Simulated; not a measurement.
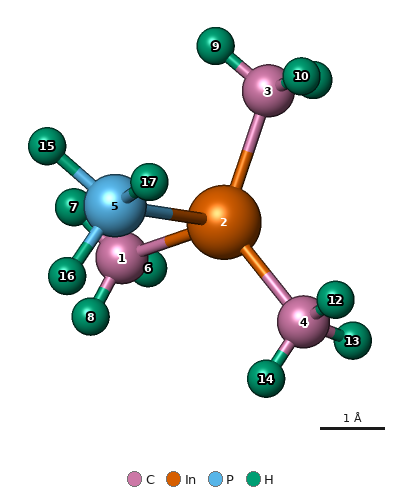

The starting structure (ball-and-stick view, seen at a tilt; atoms are numbered from 1 in the order of the input). Sticks mark near contacts. Bond lengths as drawn: C–H 1.09 Å, C–In 2.18 Å, H–P 1.41 Å and In–P 2.87 Å.

# Geometry relaxation of C3H12InP (charge −1) (part 1 of 2)

System: C3H12InP, charge −1, multiplicity 2.
Method: wB97X-V/def2-SVP, UKS, core potentials def2-SVP.

The geometry comes from this level: PBE0-D4/def2-TZVP. Figures and captions count atoms from 1; the log counts them from 0 in places.

### The program's output
```
The last accepted step is kept in runs//last_step.txt (removed where the run ends without a failure and the disk answers)
Functional definition: wB97X-V
  name "wB97X-V"
  parameter omega = 0.3/bohr
  parameter cx = 0.167
  parameter cx1 = 0.603
  parameter cx2 = 1.194
  parameter css0 = 0.556
  parameter css1 = -0.257
  parameter cos0 = 1.219
  parameter cos1 = -1.850
  parameter b = 6.0
  parameter c = 0.01
  exchange = spin_sum(e_x_unif_sr(omega)*poly(b97_u_x, 1 - cx, cx1, cx2)) + cx*exact_x_sr(omega) + exact_x_lr(omega)
  correlation = spin_sum(e_c_pw_same_spin*poly(b97_u_same, css0, css1))
      + integral(e_c_pw_opposite_spin*poly(b97_u_opposite, cos0, cos1)) + vv10(b, c)
1687 factors; integrals over basis functions are off by at most 3.6e-4 eV
553 factors; integrals over basis functions are off by at most 4.4e-7 eV
mean field evaluation 1: about -17751.9175 eV, gradient 3.2e1 eV
mean field evaluation 2: about -17754.4117 eV, gradient 2.5e1 eV
mean field evaluation 4: about -17757.7305 eV, gradient 7.8e-1 eV
mean field evaluation 8: about -17757.6841 eV, gradient 3.9e-1 eV
mean field evaluation 16: about -17758.3102 eV, gradient 1.2e-2 eV
mean field evaluation 32: about -17758.2891 eV, gradient 1.1e0 eV
mean field -17758.31022139 eV, -652.6058636212 hartree, gradient 9.9e-7 eV, S^2 0.754361; 6 other end points of the search recorded, 0 dependent functions left out
the calculation of the forces begins
reference -17758.31022196 eV, -652.6058636421 hartree; 34, 33 occupied and 112, 113 virtual orbitals, 1687 factors
relax step   1: F+E_penalty+E_count = -17758.31022139 eV  Δ(F+E_penalty+E_count) = +0.000e0 eV  max|allowed force component| = 1.399e0 eV/Å  Δτ_max = 0.0000 Å  (215 SCF iters, accepted)
these checks for a lower state are left out or cut short: starts, cluster_reference, orbital_swaps, neighbouring_geometries, increment
1687 factors; integrals over basis functions are off by at most 3.8e-4 eV
553 factors; integrals over basis functions are off by at most 4.7e-7 eV
mean field -17758.91688518 eV, -652.6281581042 hartree, gradient 1.9e-5 eV, S^2 0.751041; 0 other end points of the search recorded, 0 dependent functions left out
[... from here on the field's lines of each further geometry are left out, up to the last ...]
relax step   2: F+E_penalty+E_count = -17758.91688518 eV  Δ(F+E_penalty+E_count) = -6.067e-1 eV  max|allowed force component| = 1.859e0 eV/Å  Δτ_max = 0.1949 Å  (40 SCF iters, accepted)
relax step   3: F+E_penalty+E_count = -17759.34116722 eV  Δ(F+E_penalty+E_count) = -4.243e-1 eV  max|allowed force component| = 9.683e-1 eV/Å  Δτ_max = 0.1950 Å  (36 SCF iters, accepted)
relax step   4: F+E_penalty+E_count = -17759.60390227 eV  Δ(F+E_penalty+E_count) = -2.627e-1 eV  max|allowed force component| = 2.916e-1 eV/Å  Δτ_max = 0.1946 Å  (35 SCF iters, accepted)
relax step   5: F+E_penalty+E_count = -17759.80626888 eV  Δ(F+E_penalty+E_count) = -2.024e-1 eV  max|allowed force component| = 5.722e-1 eV/Å  Δτ_max = 0.1964 Å  (34 SCF iters, accepted)
relax step   6: F+E_penalty+E_count = -17759.91548234 eV  Δ(F+E_penalty+E_count) = -1.092e-1 eV  max|allowed force component| = 7.981e-1 eV/Å  Δτ_max = 0.1816 Å  (32 SCF iters, accepted)
relax step   7: F+E_penalty+E_count = -17759.95426883 eV  Δ(F+E_penalty+E_count) = -3.879e-2 eV  max|allowed force component| = 4.489e-1 eV/Å  Δτ_max = 0.1699 Å  (32 SCF iters, accepted)
relax step   8: F+E_penalty+E_count = -17759.85015184 eV  Δ(F+E_penalty+E_count) = +1.041e-1 eV  max|allowed force component| = 8.446e-1 eV/Å  Δτ_max = 0.2000 Å  (33 SCF iters, rejected (line search))
relax step   9: F+E_penalty+E_count = -17759.98489965 eV  Δ(F+E_penalty+E_count) = -3.063e-2 eV  max|allowed force component| = 1.944e-2 eV/Å  Δτ_max = 0.0643 Å  (31 SCF iters, accepted)
relax step  10: F+E_penalty+E_count = -17759.98514411 eV  Δ(F+E_penalty+E_count) = -2.445e-4 eV  max|allowed force component| = 5.435e-3 eV/Å  Δτ_max = 0.0101 Å  (27 SCF iters, accepted)
relax step  11: F+E_penalty+E_count = -17759.98521440 eV  Δ(F+E_penalty+E_count) = -7.029e-5 eV  max|allowed force component| = 1.107e-2 eV/Å  Δτ_max = 0.0231 Å  (29 SCF iters, accepted)
relax step  12: F+E_penalty+E_count = -17759.98525028 eV  Δ(F+E_penalty+E_count) = -3.589e-5 eV  max|allowed force component| = 5.525e-3 eV/Å  Δτ_max = 0.0025 Å  (26 SCF iters, accepted)
relax step  13: F+E_penalty+E_count = -17759.98532218 eV  Δ(F+E_penalty+E_count) = -7.190e-5 eV  max|allowed force component| = 4.730e-3 eV/Å  Δτ_max = 0.0100 Å  (27 SCF iters, accepted)
relax step  14: F+E_penalty+E_count = -17759.98542594 eV  Δ(F+E_penalty+E_count) = -1.038e-4 eV  max|allowed force component| = 5.672e-3 eV/Å  Δτ_max = 0.0103 Å  (27 SCF iters, accepted)
relax step  15: F+E_penalty+E_count = -17759.98559609 eV  Δ(F+E_penalty+E_count) = -1.702e-4 eV  max|allowed force component| = 8.145e-3 eV/Å  Δτ_max = 0.0133 Å  (29 SCF iters, accepted)
relax step  16: F+E_penalty+E_count = -17759.98587820 eV  Δ(F+E_penalty+E_count) = -2.821e-4 eV  max|allowed force component| = 1.129e-2 eV/Å  Δτ_max = 0.0172 Å  (29 SCF iters, accepted)
relax step  17: F+E_penalty+E_count = -17759.98634772 eV  Δ(F+E_penalty+E_count) = -4.695e-4 eV  max|allowed force component| = 1.506e-2 eV/Å  Δτ_max = 0.0222 Å  (29 SCF iters, accepted)
relax step  18: F+E_penalty+E_count = -17759.98712812 eV  Δ(F+E_penalty+E_count) = -7.804e-4 eV  max|allowed force component| = 1.980e-2 eV/Å  Δτ_max = 0.0287 Å  (29 SCF iters, accepted)
relax step  19: F+E_penalty+E_count = -17759.98841331 eV  Δ(F+E_penalty+E_count) = -1.285e-3 eV  max|allowed force component| = 2.577e-2 eV/Å  Δτ_max = 0.0368 Å  (30 SCF iters, accepted)
relax step  20: F+E_penalty+E_count = -17759.99048500 eV  Δ(F+E_penalty+E_count) = -2.072e-3 eV  max|allowed force component| = 3.308e-2 eV/Å  Δτ_max = 0.0464 Å  (30 SCF iters, accepted)
relax step  21: F+E_penalty+E_count = -17759.99370345 eV  Δ(F+E_penalty+E_count) = -3.218e-3 eV  max|allowed force component| = 4.963e-2 eV/Å  Δτ_max = 0.0567 Å  (30 SCF iters, accepted)
relax step  22: F+E_penalty+E_count = -17759.99844851 eV  Δ(F+E_penalty+E_count) = -4.745e-3 eV  max|allowed force component| = 7.128e-2 eV/Å  Δτ_max = 0.0664 Å  (31 SCF iters, accepted)
relax step  23: F+E_penalty+E_count = -17760.00500126 eV  Δ(F+E_penalty+E_count) = -6.553e-3 eV  max|allowed force component| = 9.300e-2 eV/Å  Δτ_max = 0.0744 Å  (30 SCF iters, accepted)
relax step  24: F+E_penalty+E_count = -17760.01337481 eV  Δ(F+E_penalty+E_count) = -8.374e-3 eV  max|allowed force component| = 1.194e-1 eV/Å  Δτ_max = 0.0800 Å  (30 SCF iters, accepted)
relax step  25: F+E_penalty+E_count = -17760.02735902 eV  Δ(F+E_penalty+E_count) = -1.398e-2 eV  max|allowed force component| = 5.293e-1 eV/Å  Δτ_max = 0.1939 Å  (33 SCF iters, accepted)
relax step  26: F+E_penalty+E_count = -17760.03978605 eV  Δ(F+E_penalty+E_count) = -1.243e-2 eV  max|allowed force component| = 7.860e-1 eV/Å  Δτ_max = 0.1630 Å  (33 SCF iters, accepted)
relax step  27: F+E_penalty+E_count = -17760.07641921 eV  Δ(F+E_penalty+E_count) = -3.663e-2 eV  max|allowed force component| = 1.615e-1 eV/Å  Δτ_max = 0.2000 Å  (34 SCF iters, accepted)
relax step  28: F+E_penalty+E_count = -17760.09703841 eV  Δ(F+E_penalty+E_count) = -2.062e-2 eV  max|allowed force component| = 1.253e-1 eV/Å  Δτ_max = 0.1984 Å  (32 SCF iters, accepted)
relax step  29: F+E_penalty+E_count = -17760.10075619 eV  Δ(F+E_penalty+E_count) = -3.718e-3 eV  max|allowed force component| = 7.568e-1 eV/Å  Δτ_max = 0.1915 Å  (33 SCF iters, accepted)
relax step  30: F+E_penalty+E_count = -17760.12393835 eV  Δ(F+E_penalty+E_count) = -2.318e-2 eV  max|allowed force component| = 2.674e-1 eV/Å  Δτ_max = 0.1956 Å  (31 SCF iters, accepted)
relax step  31: F+E_penalty+E_count = -17760.14130662 eV  Δ(F+E_penalty+E_count) = -1.737e-2 eV  max|allowed force component| = 2.598e-1 eV/Å  Δτ_max = 0.1331 Å  (32 SCF iters, accepted)
relax step  32: F+E_penalty+E_count = -17760.14992545 eV  Δ(F+E_penalty+E_count) = -8.619e-3 eV  max|allowed force component| = 3.655e-1 eV/Å  Δτ_max = 0.1666 Å  (31 SCF iters, accepted)
relax step  33: F+E_penalty+E_count = -17760.16076918 eV  Δ(F+E_penalty+E_count) = -1.084e-2 eV  max|allowed force component| = 2.636e-1 eV/Å  Δτ_max = 0.0997 Å  (31 SCF iters, accepted)
relax step  34: F+E_penalty+E_count = -17760.17061569 eV  Δ(F+E_penalty+E_count) = -9.847e-3 eV  max|allowed force component| = 2.221e-1 eV/Å  Δτ_max = 0.1692 Å  (34 SCF iters, accepted)
relax step  35: F+E_penalty+E_count = -17760.17723869 eV  Δ(F+E_penalty+E_count) = -6.623e-3 eV  max|allowed force component| = 1.850e-1 eV/Å  Δτ_max = 0.0846 Å  (31 SCF iters, accepted)
relax step  36: F+E_penalty+E_count = -17760.18151653 eV  Δ(F+E_penalty+E_count) = -4.278e-3 eV  max|allowed force component| = 2.147e-1 eV/Å  Δτ_max = 0.1048 Å  (33 SCF iters, accepted)
relax step  37: F+E_penalty+E_count = -17760.18417989 eV  Δ(F+E_penalty+E_count) = -2.663e-3 eV  max|allowed force component| = 1.583e-1 eV/Å  Δτ_max = 0.0783 Å  (31 SCF iters, accepted)
relax step  38: F+E_penalty+E_count = -17760.18690124 eV  Δ(F+E_penalty+E_count) = -2.721e-3 eV  max|allowed force component| = 3.915e-2 eV/Å  Δτ_max = 0.0728 Å  (31 SCF iters, accepted)
relax step  39: F+E_penalty+E_count = -17760.18740081 eV  Δ(F+E_penalty+E_count) = -4.996e-4 eV  max|allowed force component| = 5.400e-2 eV/Å  Δτ_max = 0.0579 Å  (31 SCF iters, accepted)
relax step  40: F+E_penalty+E_count = -17760.18817966 eV  Δ(F+E_penalty+E_count) = -7.788e-4 eV  max|allowed force component| = 5.129e-2 eV/Å  Δτ_max = 0.0662 Å  (31 SCF iters, accepted)
relax step  41: F+E_penalty+E_count = -17760.18844885 eV  Δ(F+E_penalty+E_count) = -2.692e-4 eV  max|allowed force component| = 1.338e-1 eV/Å  Δτ_max = 0.0990 Å  (30 SCF iters, accepted)
relax step  42: F+E_penalty+E_count = -17760.18939212 eV  Δ(F+E_penalty+E_count) = -9.433e-4 eV  max|allowed force component| = 6.218e-2 eV/Å  Δτ_max = 0.0167 Å  (29 SCF iters, accepted)
the calculation of the forces begins
reference -17760.19008191 eV, -652.6749472211 hartree; 34, 33 occupied and 112, 113 virtual orbitals, 1688 factors
relax step  43: F+E_penalty+E_count = -17760.19008323 eV  Δ(F+E_penalty+E_count) = -6.911e-4 eV  max|allowed force component| = 4.641e-3 eV/Å  Δτ_max = 0.0373 Å  (30 SCF iters, accepted)
1688 factors; integrals over basis functions are off by at most 5.4e-4 eV
553 factors; integrals over basis functions are off by at most 5.0e-7 eV
mean field evaluation 320: about -17760.1901 eV, gradient 3.9e-4 eV
```

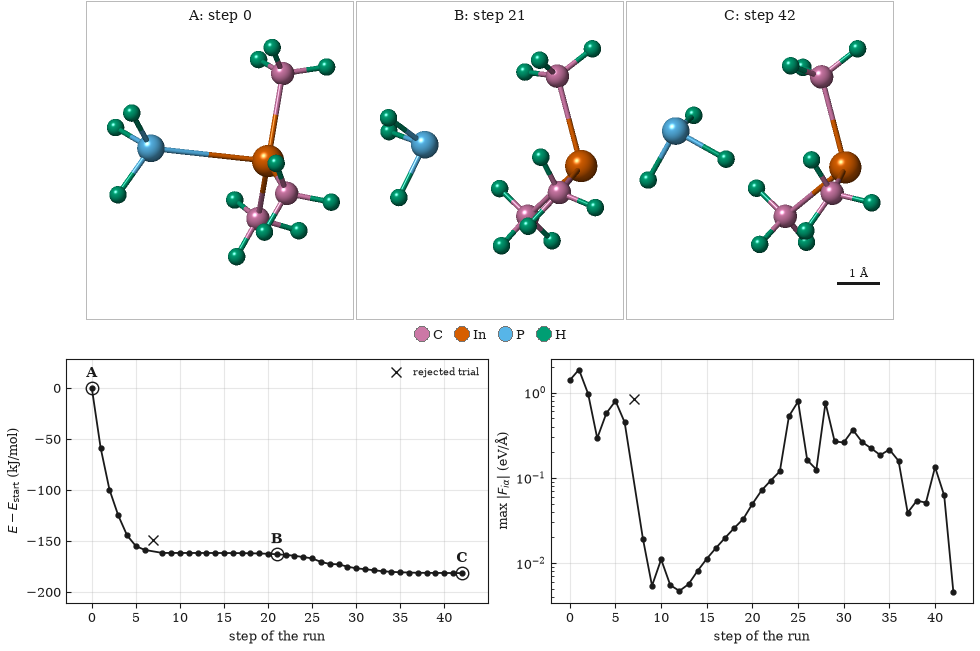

Frames of the relaxation (ball-and-stick view, seen at a tilt) above the curves, on which the letters mark them (the first geometry is step 0 here and step 1 in the log).

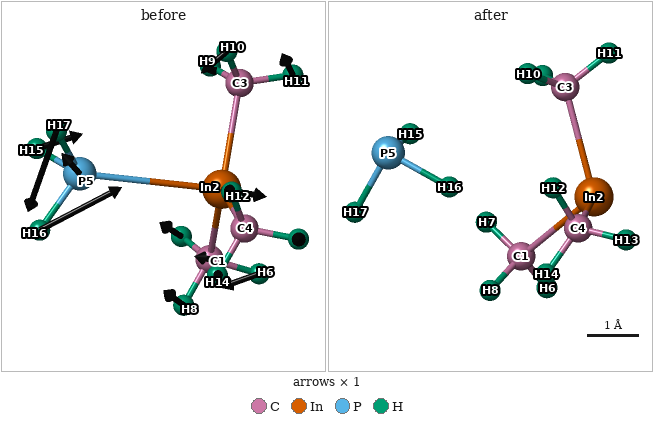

Before (left) and after (right) the relaxation, at one scale (ball-and-stick view, seen at a tilt). The black arrows give the displacements, at true length. The largest move after the best rigid fit is that of H17, 2.13 Å. Largest moves by element: H 2.13 Å, In 0.93 Å, P 0.59 Å, C 0.35 Å. Among the contacts that change: In2–P5 2.874 → 4.270 Å, C1–In2 2.175 → 2.256 Å, In2–C3 2.175 → 2.254 Å, P5–H17 1.413 → 1.427 Å. Bonds break: In2–P5 (2.87 → 4.27 Å). Among the angles that change: C3–In2–C4 119.3° → 107.1°, C1–In2–C3 119.2° → 107.7°, In2–C1–H6 109.6° → 112.7°. After 42 geometry steps the energy has fallen by 181.4 kJ/mol. Largest force component: 1.4 eV/Å at the start, 0.0046 eV/Å at the end. The line search rejected the trial step at point 7 (counted from 0) and went back. (Atoms are counted from 1 in the order of the input.)

The run behind this (17 atoms in its input) needed 2.3 min on 8 threads of AMD EPYC 9R45 (Zen 5). Launch command: `dft run run.yaml --threads 8 --pin off --max-ram 17400MiB --events-out events.jsonl --progress --plain --runs-dir runs`. The host was shared, and the program was a development build.
